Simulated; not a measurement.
**BH2O: geometry relaxation**

- system: BH2O, multiplicity 2
- method: B3LYP/def2-SVP, UKS

The geometry comes from this level: PBE0-D4/def2-TZVP. Figures and captions count atoms from 1; the log counts them from 0 in places.

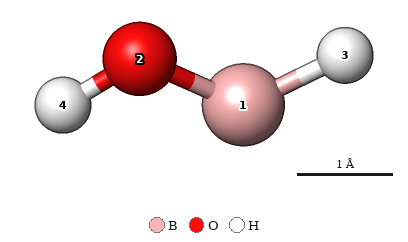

*The input geometry (ball-and-stick view, seen at an oblique angle; atoms are numbered from 1 in the order of the input).*

Key numbers

```tsv
quantity	value
outcome	converged
total energy	−101.162639 hartree
basis functions	38
largest force	0.005 eV/Å
⟨S²⟩	0.751
SCF solution under orbital rotations	stable
dipole moment	1.63 D
hardware	1 thread of Arm Neoverse V1, 112 GiB of memory available, shared host
wall time	3.6 s
peak memory	0.1 GiB
```

The input
```yaml
basis:
  gaussian:
    orbitals: def2-SVP
crystal:
  periodic: [false, false, false]
  atoms:
    - {symbol: B, position_ang: [-0.006100, -0.485500, 0.388300]}
    - {symbol: O, position_ang: [0.119700, 0.544500, -0.448600]}
    - {symbol: H, position_ang: [-1.064200, -1.032400, 0.540300]}
    - {symbol: H, position_ang: [1.006100, 0.913200, -0.500300]}
magnetization:
  spin_polarized: true
  initial_magnetization: 1
hamiltonian:
  xc: {name: B3LYP}
relax: {}
```

Command:
```bash
dft run input.yaml --threads 1 --pin off --max-ram 3480MiB --events-out events.jsonl --progress --plain --runs-dir runs
```

What the program printed
```
The last accepted step is kept in runs//last_step.txt (removed where the run ends without a failure and the disk answers)
Functional definition: B3LYP
  name "B3LYP"
  parameter a0 = 0.2
  parameter ax = 0.72
  parameter ac = 0.81
  exchange = (1 - a0 - ax)*slater_x + ax*b88_x + a0*exact_x
  correlation = (1 - ac)*vwn_rpa_c + ac*lyp_c
413 factors; integrals over basis functions are off by at most 3.5e-4 eV
mean field evaluation 1: about -2749.5782 eV, gradient 3.0e1 eV
mean field evaluation 2: about -2742.2459 eV, gradient 5.4e1 eV
mean field evaluation 4: about -2752.7679 eV, gradient 9.3e-1 eV
mean field evaluation 8: about -2752.7731 eV, gradient 1.1e-2 eV
mean field -2752.77311768 eV, -101.1625461780 hartree, gradient 1.6e-5 eV, S^2 0.751429; 0 other end points of the search recorded, 0 dependent functions left out
the calculation of the forces begins
reference -2752.77328097 eV, -101.1625521789 hartree; 8, 7 occupied and 30, 31 virtual orbitals, 413 factors
relax step   1: F+E_penalty+E_count = -2752.77311768 eV  Δ(F+E_penalty+E_count) = +0.000e0 eV  max|allowed force component| = 2.819e-1 eV/Å  Δτ_max = 0.0000 Å  (24 SCF iters, accepted)
these checks for a lower state are left out or cut short: starts, cluster_reference, orbital_swaps, neighbouring_geometries, increment
413 factors; integrals over basis functions are off by at most 3.5e-4 eV
mean field evaluation 16: about -2752.7750 eV, gradient 2.6e-1 eV
mean field -2752.77530260 eV, -101.1626264725 hartree, gradient 1.3e-5 eV, S^2 0.751436; 0 other end points of the search recorded, 0 dependent functions left out
the calculation of the forces begins
reference -2752.77546643 eV, -101.1626324929 hartree; 8, 7 occupied and 30, 31 virtual orbitals, 413 factors
relax step   2: F+E_penalty+E_count = -2752.77530260 eV  Δ(F+E_penalty+E_count) = -2.185e-3 eV  max|allowed force component| = 6.658e-2 eV/Å  Δτ_max = 0.0080 Å  (23 SCF iters, accepted)
these checks for a lower state are left out or cut short: starts, cluster_reference, orbital_swaps, neighbouring_geometries, increment
413 factors; integrals over basis functions are off by at most 3.6e-4 eV
mean field -2752.77547444 eV, -101.1626327875 hartree, gradient 6.5e-5 eV, S^2 0.751440; 0 other end points of the search recorded, 0 dependent functions left out
the calculation of the forces begins
reference -2752.77563844 eV, -101.1626388142 hartree; 8, 7 occupied and 30, 31 virtual orbitals, 413 factors
relax step   3: F+E_penalty+E_count = -2752.77547444 eV  Δ(F+E_penalty+E_count) = -1.718e-4 eV  max|allowed force component| = 4.979e-3 eV/Å  Δτ_max = 0.0025 Å  (19 SCF iters, accepted)
413 factors; integrals over basis functions are off by at most 3.6e-4 eV
mean field evaluation 32: about -2752.7753 eV, gradient 1.3e-1 eV
```

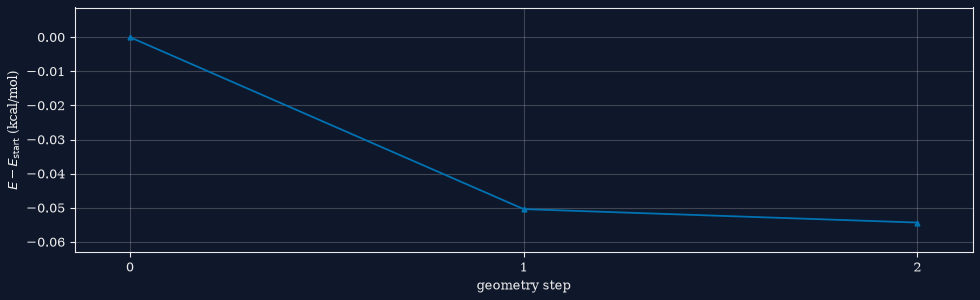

*Progress of the relaxation, step by step (the first geometry is step 0 here and step 1 in the log).*

After 2 geometry steps the energy has fallen by 0.05 kcal/mol. The largest force component goes from 0.28 to 0.005 eV/Å. The atom that moves furthest after the best rigid fit is H3 (0.010 Å). By element the largest moves are H 0.010 Å, O 0.002 Å, B 0.001 Å. Among the contacts that change: B1–H3 1.201 → 1.212 Å, O2–H4 0.961 → 0.967 Å. (Atoms are counted from 1 in the order of the input.)

```
mean field -2752.77547444 eV, -101.1626327875 hartree, gradient 6.5e-5 eV, S^2 0.751440; 1 other end points of the search recorded, 0 dependent functions left out
the calculation of the forces begins
reference -2752.77563844 eV, -101.1626388142 hartree; 8, 7 occupied and 30, 31 virtual orbitals, 413 factors
Total energy: -2752.77563844 eV, -101.1626388142 hartree
Atom 0 at    -0.005300    -0.484679     0.387836 Å, force     0.004979     0.000569     0.000706 eV/Å
Atom 1 at     0.120245     0.545971    -0.449690 Å, force    -0.003960    -0.001229    -0.000389 eV/Å
Atom 2 at    -1.071116    -1.039276     0.544098 Å, force    -0.002626     0.000430    -0.000889 eV/Å
Atom 3 at     1.011671     0.917784    -0.502544 Å, force     0.001607     0.000230     0.000572 eV/Å
Dipole moment:     0.245913     0.209386    -0.105223 e Å
```

Trajectory as extended XYZ (Å, eV, eV/Å), 3 frames, from step=1 to step=3
```
4
Properties=species:S:1:pos:R:3:forces:R:3 step=1 energy=-2752.77312
B    -0.0061   -0.4855    0.3883    0.1822   0.0784  -0.0131
O     0.1197    0.5445   -0.4486   -0.2490  -0.0788  -0.0068
H    -1.0642   -1.0324    0.5403   -0.2151  -0.1280   0.0454
H     1.0061    0.9132   -0.5003    0.2819   0.1284  -0.0256
4
Properties=species:S:1:pos:R:3:forces:R:3 step=2 energy=-2752.77530
B    -0.0060   -0.4849    0.3877    0.0628   0.0262  -0.0035
O     0.1202    0.5457   -0.4496   -0.0648  -0.0217  -0.0005
H    -1.0692   -1.0377    0.5435   -0.0645  -0.0334   0.0091
H     1.0105    0.9167   -0.5018    0.0666   0.0289  -0.0051
4
Properties=species:S:1:pos:R:3:forces:R:3 step=3 energy=-2752.77547
B    -0.0053   -0.4847    0.3878    0.0050   0.0006   0.0007
O     0.1202    0.5460   -0.4497   -0.0040  -0.0012  -0.0004
H    -1.0711   -1.0393    0.5441   -0.0026   0.0004  -0.0009
H     1.0117    0.9178   -0.5025    0.0016   0.0002   0.0006
```
